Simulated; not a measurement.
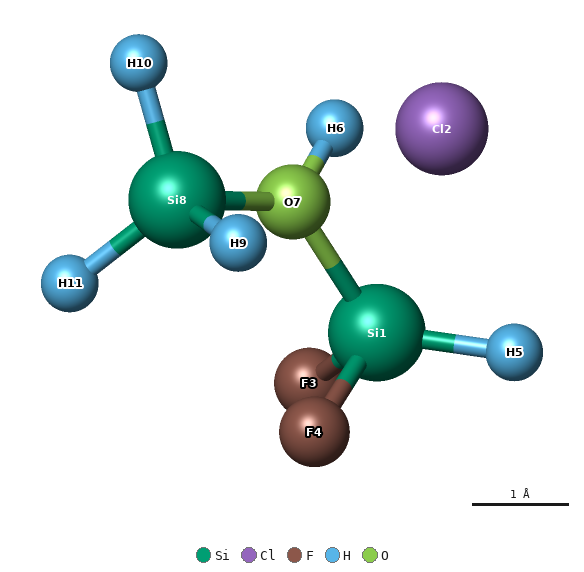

The starting structure (ball-and-stick view, seen at a tilt; atoms are numbered from 1 in the order of the input). Bond lengths as drawn: F–Si 1.61 to 1.65 Å, H–O 1.12 Å, H–Si 1.46 to 1.48 Å and O–Si 1.74 to 1.77 Å.

**Molecular dynamics of Si2H5ClOF2 (part 1 of 3)**

- system: Si2H5ClOF2
- method: RKS B3LYP-D4/def2-SVP

It belongs to a series of runs on one base structure; here: dynamics from the highest image of the converged band. Figures and captions count atoms from 1; the log counts them from 0 in places.

**Input file**
```yaml
crystal:
  periodic: [false, false, false]
  atoms:
    - { symbol: Si, position_ang: [-0.263366, 0.035844, -1.424017] }
    - { symbol: Cl, position_ang: [2.262823, 0.010798, -1.667438] }
    - { symbol: F, position_ang: [-0.284989, 1.546377, -1.972822] }
    - { symbol: F, position_ang: [-1.776494, -0.07431, -0.786075] }
    - { symbol: H, position_ang: [-0.252056, -1.081514, -2.365431] }
    - { symbol: H, position_ang: [1.515713, -0.046653, -0.173987] }
    - { symbol: O, position_ang: [0.45856, -0.072275, 0.188599] }
    - { symbol: Si, position_ang: [-0.298023, -0.07736, 1.755746] }
    - { symbol: H, position_ang: [-1.109587, -1.309295, 1.869504] }
    - { symbol: H, position_ang: [0.852742, -0.087144, 2.690447] }
    - { symbol: H, position_ang: [-1.105224, 1.155432, 1.885375] }
basis:
  gaussian: { orbitals: def2-SVP }
hamiltonian:
  xc: b3lyp
  dispersion: d4
md:
  timestep: 0.5
  n_steps: 200
  ensemble: nve
  temperature: 300.0
  initial_velocities: maxwell_boltzmann
  seed: 9128
```

Launched with:
```bash
dft run input.yaml --threads 4 --pin off --max-ram 5120MiB --backend cpu --events-out ev --progress --plain --runs-dir out
```

**The program's output**
```
Engine: dft, aarch64-unknown-linux-gnu
Functional definition: B3LYP
  parameter a0 = 0.2
  parameter ax = 0.72
  parameter ac = 0.81
  exchange = (1 - a0 - ax)*slater_x + ax*b88_x + a0*exact_x
  correlation = (1 - ac)*vwn_rpa_c + ac*lyp_c
1205 factors; integrals over basis functions are off by at most 4.0e-4 eV
mean field evaluation 1: about -35826.3256 eV, gradient 5.7e1 eV
mean field evaluation 2: about -35819.5139 eV, gradient 8.7e1 eV
mean field evaluation 4: about -35831.5167 eV, gradient 3.2e0 eV
mean field evaluation 8: about -35831.5494 eV, gradient 3.0e-2 eV
mean field -35831.54939827 eV, -1316.7851528898 hartree, gradient 2.6e-5 eV, S^2 0.000000; 0 other end points of the search recorded, 0 dependent functions left out
the calculation of the forces begins
reference -35831.54966832 eV, -1316.7851628140 hartree; 38, 38 occupied and 83, 83 virtual orbitals, 1205 factors
md step     0: t =     0.00 fs  T =   300.0 K  F+E_penalty+E_count = -35832.01211675 eV  E_kin = 0.349002 eV  conserved = -35831.66311475 eV  (26 SCF iters)
these checks for a lower state are left out or cut short: starts, cluster_reference, orbital_swaps, neighbouring_geometries, increment
1205 factors; integrals over basis functions are off by at most 4.1e-4 eV
mean field evaluation 16: about -35831.5314 eV, gradient 8.8e-1 eV
mean field -35831.54583203 eV, -1316.7850218332 hartree, gradient 9.0e-5 eV, S^2 0.000000; 0 other end points of the search recorded, 0 dependent functions left out
the calculation of the forces begins
reference -35831.54610219 eV, -1316.7850317613 hartree; 38, 38 occupied and 83, 83 virtual orbitals, 1205 factors
md step     1: t =     0.50 fs  T =   296.8 K  F+E_penalty+E_count = -35832.00833327 eV  E_kin = 0.345249 eV  conserved = -35831.66308410 eV  (27 SCF iters)
[... from here on the SCF iterations and repeated set-up lines of each step are left out, up to the last step ...]
md step     2: t =     1.00 fs  T =   287.5 K  F+E_penalty+E_count = -35831.99742925 eV  E_kin = 0.334424 eV  conserved = -35831.66300562 eV  (30 SCF iters)
md step     3: t =     1.50 fs  T =   273.1 K  F+E_penalty+E_count = -35831.98063433 eV  E_kin = 0.317742 eV  conserved = -35831.66289272 eV  (30 SCF iters)
md step     4: t =     2.00 fs  T =   255.3 K  F+E_penalty+E_count = -35831.95973610 eV  E_kin = 0.296976 eV  conserved = -35831.66276033 eV  (29 SCF iters)
md step     5: t =     2.50 fs  T =   235.7 K  F+E_penalty+E_count = -35831.93682906 eV  E_kin = 0.274203 eV  conserved = -35831.66262600 eV  (30 SCF iters)
md step     6: t =     3.00 fs  T =   216.2 K  F+E_penalty+E_count = -35831.91404566 eV  E_kin = 0.251541 eV  conserved = -35831.66250476 eV  (30 SCF iters)
md step     7: t =     3.50 fs  T =   198.5 K  F+E_penalty+E_count = -35831.89331379 eV  E_kin = 0.230904 eV  conserved = -35831.66240929 eV  (25 SCF iters)
md step     8: t =     4.00 fs  T =   183.8 K  F+E_penalty+E_count = -35831.87615517 eV  E_kin = 0.213807 eV  conserved = -35831.66234862 eV  (25 SCF iters)
md step     9: t =     4.50 fs  T =   173.0 K  F+E_penalty+E_count = -35831.86353847 eV  E_kin = 0.201210 eV  conserved = -35831.66232867 eV  (25 SCF iters)
md step    10: t =     5.00 fs  T =   166.3 K  F+E_penalty+E_count = -35831.85578640 eV  E_kin = 0.193434 eV  conserved = -35831.66235235 eV  (30 SCF iters)
md step    11: t =     5.50 fs  T =   163.4 K  F+E_penalty+E_count = -35831.85253507 eV  E_kin = 0.190115 eV  conserved = -35831.66241968 eV  (30 SCF iters)
md step    12: t =     6.00 fs  T =   163.5 K  F+E_penalty+E_count = -35831.85274526 eV  E_kin = 0.190218 eV  conserved = -35831.66252717 eV  (30 SCF iters)
md step    13: t =     6.50 fs  T =   165.1 K  F+E_penalty+E_count = -35831.85477535 eV  E_kin = 0.192110 eV  conserved = -35831.66266540 eV  (30 SCF iters)
md step    14: t =     7.00 fs  T =   166.5 K  F+E_penalty+E_count = -35831.85654624 eV  E_kin = 0.193728 eV  conserved = -35831.66281808 eV  (30 SCF iters)
md step    15: t =     7.50 fs  T =   165.8 K  F+E_penalty+E_count = -35831.85583362 eV  E_kin = 0.192878 eV  conserved = -35831.66295590 eV  (30 SCF iters)
md step    16: t =     8.00 fs  T =   161.3 K  F+E_penalty+E_count = -35831.85073813 eV  E_kin = 0.187701 eV  conserved = -35831.66303714 eV  (31 SCF iters)
md step    17: t =     8.50 fs  T =   152.4 K  F+E_penalty+E_count = -35831.84032314 eV  E_kin = 0.177307 eV  conserved = -35831.66301572 eV  (31 SCF iters)
md step    18: t =     9.00 fs  T =   139.6 K  F+E_penalty+E_count = -35831.82528830 eV  E_kin = 0.162427 eV  conserved = -35831.66286115 eV  (27 SCF iters)
md step    19: t =     9.50 fs  T =   125.3 K  F+E_penalty+E_count = -35831.80836430 eV  E_kin = 0.145775 eV  conserved = -35831.66258905 eV  (31 SCF iters)
md step    20: t =    10.00 fs  T =   113.2 K  F+E_penalty+E_count = -35831.79399413 eV  E_kin = 0.131714 eV  conserved = -35831.66228029 eV  (31 SCF iters)
md step    21: t =    10.50 fs  T =   107.4 K  F+E_penalty+E_count = -35831.78705474 eV  E_kin = 0.124994 eV  conserved = -35831.66206042 eV  (24 SCF iters)
md step    22: t =    11.00 fs  T =   110.8 K  F+E_penalty+E_count = -35831.79095983 eV  E_kin = 0.128926 eV  conserved = -35831.66203421 eV  (24 SCF iters)
md step    23: t =    11.50 fs  T =   123.7 K  F+E_penalty+E_count = -35831.80611065 eV  E_kin = 0.143893 eV  conserved = -35831.66221768 eV  (24 SCF iters)
md step    24: t =    12.00 fs  T =   143.7 K  F+E_penalty+E_count = -35831.82965781 eV  E_kin = 0.167128 eV  conserved = -35831.66252952 eV  (28 SCF iters)
md step    25: t =    12.50 fs  T =   166.6 K  F+E_penalty+E_count = -35831.85670121 eV  E_kin = 0.193854 eV  conserved = -35831.66284725 eV  (28 SCF iters)
md step    26: t =    13.00 fs  T =   188.3 K  F+E_penalty+E_count = -35831.88212847 eV  E_kin = 0.219052 eV  conserved = -35831.66307694 eV  (28 SCF iters)
md step    27: t =    13.50 fs  T =   205.4 K  F+E_penalty+E_count = -35831.90208680 eV  E_kin = 0.238905 eV  conserved = -35831.66318206 eV  (28 SCF iters)
md step    28: t =    14.00 fs  T =   216.1 K  F+E_penalty+E_count = -35831.91461148 eV  E_kin = 0.251437 eV  conserved = -35831.66317466 eV  (28 SCF iters)
md step    29: t =    14.50 fs  T =   220.4 K  F+E_penalty+E_count = -35831.91951822 eV  E_kin = 0.256430 eV  conserved = -35831.66308822 eV  (28 SCF iters)
md step    30: t =    15.00 fs  T =   219.2 K  F+E_penalty+E_count = -35831.91792839 eV  E_kin = 0.254970 eV  conserved = -35831.66295816 eV  (27 SCF iters)
md step    31: t =    15.50 fs  T =   214.0 K  F+E_penalty+E_count = -35831.91172797 eV  E_kin = 0.248915 eV  conserved = -35831.66281326 eV  (27 SCF iters)
md step    32: t =    16.00 fs  T =   206.7 K  F+E_penalty+E_count = -35831.90310802 eV  E_kin = 0.240433 eV  conserved = -35831.66267465 eV  (27 SCF iters)
md step    33: t =    16.50 fs  T =   199.1 K  F+E_penalty+E_count = -35831.89421921 eV  E_kin = 0.231663 eV  conserved = -35831.66255639 eV  (27 SCF iters)
md step    34: t =    17.00 fs  T =   192.9 K  F+E_penalty+E_count = -35831.88692809 eV  E_kin = 0.224461 eV  conserved = -35831.66246693 eV  (24 SCF iters)
md step    35: t =    17.50 fs  T =   189.3 K  F+E_penalty+E_count = -35831.88265308 eV  E_kin = 0.220240 eV  conserved = -35831.66241276 eV  (24 SCF iters)
md step    36: t =    18.00 fs  T =   189.0 K  F+E_penalty+E_count = -35831.88225440 eV  E_kin = 0.219856 eV  conserved = -35831.66239817 eV  (24 SCF iters)
md step    37: t =    18.50 fs  T =   192.2 K  F+E_penalty+E_count = -35831.88596653 eV  E_kin = 0.223541 eV  conserved = -35831.66242559 eV  (25 SCF iters)
md step    38: t =    19.00 fs  T =   198.4 K  F+E_penalty+E_count = -35831.89336082 eV  E_kin = 0.230864 eV  conserved = -35831.66249670 eV  (27 SCF iters)
md step    39: t =    19.50 fs  T =   206.9 K  F+E_penalty+E_count = -35831.90333085 eV  E_kin = 0.240719 eV  conserved = -35831.66261162 eV  (27 SCF iters)
md step    40: t =    20.00 fs  T =   216.1 K  F+E_penalty+E_count = -35831.91411281 eV  E_kin = 0.251346 eV  conserved = -35831.66276663 eV  (25 SCF iters)
md step    41: t =    20.50 fs  T =   223.9 K  F+E_penalty+E_count = -35831.92338109 eV  E_kin = 0.260432 eV  conserved = -35831.66294861 eV  (27 SCF iters)
md step    42: t =    21.00 fs  T =   228.1 K  F+E_penalty+E_count = -35831.92850017 eV  E_kin = 0.265374 eV  conserved = -35831.66312594 eV  (27 SCF iters)
md step    43: t =    21.50 fs  T =   226.8 K  F+E_penalty+E_count = -35831.92704312 eV  E_kin = 0.263799 eV  conserved = -35831.66324400 eV  (27 SCF iters)
md step    44: t =    22.00 fs  T =   218.7 K  F+E_penalty+E_count = -35831.91763339 eV  E_kin = 0.254399 eV  conserved = -35831.66323474 eV  (27 SCF iters)
md step    45: t =    22.50 fs  T =   204.5 K  F+E_penalty+E_count = -35831.90095365 eV  E_kin = 0.237908 eV  conserved = -35831.66304592 eV  (26 SCF iters)
md step    46: t =    23.00 fs  T =   187.2 K  F+E_penalty+E_count = -35831.88041832 eV  E_kin = 0.217721 eV  conserved = -35831.66269759 eV  (27 SCF iters)
md step    47: t =    23.50 fs  T =   171.4 K  F+E_penalty+E_count = -35831.86171925 eV  E_kin = 0.199400 eV  conserved = -35831.66231906 eV  (26 SCF iters)
md step    48: t =    24.00 fs  T =   162.2 K  F+E_penalty+E_count = -35831.85080632 eV  E_kin = 0.188706 eV  conserved = -35831.66210073 eV  (27 SCF iters)
md step    49: t =    24.50 fs  T =   162.4 K  F+E_penalty+E_count = -35831.85105589 eV  E_kin = 0.188888 eV  conserved = -35831.66216750 eV  (27 SCF iters)
md step    50: t =    25.00 fs  T =   171.0 K  F+E_penalty+E_count = -35831.86146550 eV  E_kin = 0.198987 eV  conserved = -35831.66247827 eV  (27 SCF iters)
md step    51: t =    25.50 fs  T =   184.3 K  F+E_penalty+E_count = -35831.87727447 eV  E_kin = 0.214413 eV  conserved = -35831.66286098 eV  (27 SCF iters)
md step    52: t =    26.00 fs  T =   197.2 K  F+E_penalty+E_count = -35831.89251355 eV  E_kin = 0.229371 eV  conserved = -35831.66314303 eV  (27 SCF iters)
md step    53: t =    26.50 fs  T =   205.8 K  F+E_penalty+E_count = -35831.90262573 eV  E_kin = 0.239379 eV  conserved = -35831.66324680 eV  (27 SCF iters)
md step    54: t =    27.00 fs  T =   208.5 K  F+E_penalty+E_count = -35831.90573739 eV  E_kin = 0.242546 eV  conserved = -35831.66319099 eV  (27 SCF iters)
md step    55: t =    27.50 fs  T =   205.8 K  F+E_penalty+E_count = -35831.90248793 eV  E_kin = 0.239451 eV  conserved = -35831.66303713 eV  (27 SCF iters)
md step    56: t =    28.00 fs  T =   199.7 K  F+E_penalty+E_count = -35831.89513765 eV  E_kin = 0.232292 eV  conserved = -35831.66284593 eV  (27 SCF iters)
md step    57: t =    28.50 fs  T =   192.5 K  F+E_penalty+E_count = -35831.88662454 eV  E_kin = 0.223964 eV  conserved = -35831.66266015 eV  (30 SCF iters)
md step    58: t =    29.00 fs  T =   186.8 K  F+E_penalty+E_count = -35831.87985649 eV  E_kin = 0.217348 eV  conserved = -35831.66250823 eV  (30 SCF iters)
md step    59: t =    29.50 fs  T =   184.6 K  F+E_penalty+E_count = -35831.87722050 eV  E_kin = 0.214808 eV  conserved = -35831.66241300 eV  (27 SCF iters)
md step    60: t =    30.00 fs  T =   187.2 K  F+E_penalty+E_count = -35831.88019114 eV  E_kin = 0.217793 eV  conserved = -35831.66239773 eV  (30 SCF iters)
md step    61: t =    30.50 fs  T =   194.7 K  F+E_penalty+E_count = -35831.88895675 eV  E_kin = 0.226470 eV  conserved = -35831.66248644 eV  (30 SCF iters)
md step    62: t =    31.00 fs  T =   205.8 K  F+E_penalty+E_count = -35831.90208062 eV  E_kin = 0.239387 eV  conserved = -35831.66269384 eV  (30 SCF iters)
md step    63: t =    31.50 fs  T =   217.8 K  F+E_penalty+E_count = -35831.91635282 eV  E_kin = 0.253350 eV  conserved = -35831.66300302 eV  (30 SCF iters)
md step    64: t =    32.00 fs  T =   226.8 K  F+E_penalty+E_count = -35831.92714685 eV  E_kin = 0.263805 eV  conserved = -35831.66334141 eV  (30 SCF iters)
md step    65: t =    32.50 fs  T =   228.7 K  F+E_penalty+E_count = -35831.92965502 eV  E_kin = 0.266093 eV  conserved = -35831.66356248 eV  (27 SCF iters, 3 dispersion substeps)
md step    66: t =    33.00 fs  T =   221.5 K  F+E_penalty+E_count = -35831.92116708 eV  E_kin = 0.257683 eV  conserved = -35831.66348389 eV  (27 SCF iters, 3 dispersion substeps)
md step    67: t =    33.50 fs  T =   206.9 K  F+E_penalty+E_count = -35831.90370446 eV  E_kin = 0.240687 eV  conserved = -35831.66301761 eV  (27 SCF iters, 3 dispersion substeps)
md step    68: t =    34.00 fs  T =   191.4 K  F+E_penalty+E_count = -35831.88503483 eV  E_kin = 0.222698 eV  conserved = -35831.66233636 eV  (27 SCF iters, 3 dispersion substeps)
md step    69: t =    34.50 fs  T =   183.9 K  F+E_penalty+E_count = -35831.87579504 eV  E_kin = 0.213927 eV  conserved = -35831.66186847 eV  (24 SCF iters, 3 dispersion substeps)
md step    70: t =    35.00 fs  T =   190.1 K  F+E_penalty+E_count = -35831.88309007 eV  E_kin = 0.221111 eV  conserved = -35831.66197939 eV  (24 SCF iters, 3 dispersion substeps)
md step    71: t =    35.50 fs  T =   208.5 K  F+E_penalty+E_count = -35831.90521628 eV  E_kin = 0.242602 eV  conserved = -35831.66261390 eV  (27 SCF iters, 3 dispersion substeps)
md step    72: t =    36.00 fs  T =   231.3 K  F+E_penalty+E_count = -35831.93246119 eV  E_kin = 0.269115 eV  conserved = -35831.66334654 eV  (28 SCF iters, 3 dispersion substeps)
md step    73: t =    36.50 fs  T =   248.9 K  F+E_penalty+E_count = -35831.95330195 eV  E_kin = 0.289528 eV  conserved = -35831.66377366 eV  (28 SCF iters, 3 dispersion substeps)
md step    74: t =    37.00 fs  T =   255.1 K  F+E_penalty+E_count = -35831.96054493 eV  E_kin = 0.296772 eV  conserved = -35831.66377249 eV  (28 SCF iters, 3 dispersion substeps)
md step    75: t =    37.50 fs  T =   249.3 K  F+E_penalty+E_count = -35831.95348351 eV  E_kin = 0.290025 eV  conserved = -35831.66345845 eV  (28 SCF iters, 3 dispersion substeps)
md step    76: t =    38.00 fs  T =   235.0 K  F+E_penalty+E_count = -35831.93642819 eV  E_kin = 0.273411 eV  conserved = -35831.66301724 eV  (29 SCF iters, 3 dispersion substeps)
md step    77: t =    38.50 fs  T =   217.8 K  F+E_penalty+E_count = -35831.91595739 eV  E_kin = 0.253362 eV  conserved = -35831.66259521 eV  (30 SCF iters, 3 dispersion substeps)
md step    78: t =    39.00 fs  T =   203.1 K  F+E_penalty+E_count = -35831.89858501 eV  E_kin = 0.236307 eV  conserved = -35831.66227753 eV  (27 SCF iters, 3 dispersion substeps)
md step    79: t =    39.50 fs  T =   195.3 K  F+E_penalty+E_count = -35831.88930870 eV  E_kin = 0.227203 eV  conserved = -35831.66210571 eV  (27 SCF iters, 3 dispersion substeps)
md step    80: t =    40.00 fs  T =   196.6 K  F+E_penalty+E_count = -35831.89085594 eV  E_kin = 0.228759 eV  conserved = -35831.66209729 eV  (24 SCF iters, 3 dispersion substeps)
md step    81: t =    40.50 fs  T =   207.2 K  F+E_penalty+E_count = -35831.90335604 eV  E_kin = 0.241102 eV  conserved = -35831.66225393 eV  (24 SCF iters, 3 dispersion substeps)
md step    82: t =    41.00 fs  T =   225.0 K  F+E_penalty+E_count = -35831.92431625 eV  E_kin = 0.261758 eV  conserved = -35831.66255780 eV  (27 SCF iters, 3 dispersion substeps)
md step    83: t =    41.50 fs  T =   245.8 K  F+E_penalty+E_count = -35831.94894894 eV  E_kin = 0.285989 eV  conserved = -35831.66296042 eV  (27 SCF iters, 3 dispersion substeps)
md step    84: t =    42.00 fs  T =   264.4 K  F+E_penalty+E_count = -35831.97100741 eV  E_kin = 0.307637 eV  conserved = -35831.66337013 eV  (27 SCF iters, 3 dispersion substeps)
md step    85: t =    42.50 fs  T =   275.6 K  F+E_penalty+E_count = -35831.98429128 eV  E_kin = 0.320641 eV  conserved = -35831.66365052 eV  (27 SCF iters, 3 dispersion substeps)
md step    86: t =    43.00 fs  T =   276.0 K  F+E_penalty+E_count = -35831.98478145 eV  E_kin = 0.321127 eV  conserved = -35831.66365435 eV  (27 SCF iters, 3 dispersion substeps)
md step    87: t =    43.50 fs  T =   266.1 K  F+E_penalty+E_count = -35831.97282021 eV  E_kin = 0.309510 eV  conserved = -35831.66331027 eV  (27 SCF iters, 3 dispersion substeps)
md step    88: t =    44.00 fs  T =   250.4 K  F+E_penalty+E_count = -35831.95400601 eV  E_kin = 0.291274 eV  conserved = -35831.66273151 eV  (27 SCF iters, 3 dispersion substeps)
```

Timing: the B3LYP-D4/def2-SVP dynamics run behind this (11 atoms in its input) needed 11 min on 4 threads of Arm Neoverse N1, with a peak memory of 0.32 GiB. The host was shared with other jobs. The program was a development build.
